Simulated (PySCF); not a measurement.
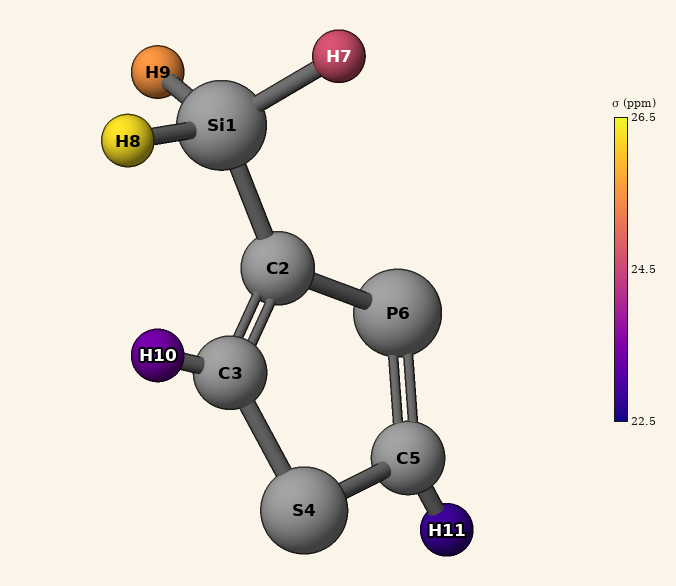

Atoms are coloured by their isotropic NMR shieldings (H only, the others grey). Geometry: a frame of a GFN2-xTB molecular-dynamics simulation, not a minimum. Properties computed with GIAO PBE0/pcSseg-1 NMR shielding, non-relativistic, gas phase (PySCF 2.14.0).

Give the isotropic NMR shieldings of the H atoms atom by atom.

```
atom  σ (ppm)
  H7    24.64
  H8    26.25
  H9    25.48
 H10    23.41
 H11    22.87
```

Timing: the PBE0/pcSseg-1 NMR shielding run behind this (11 atoms in its input) took 37 s (wall time) on one thread (processor not recorded).
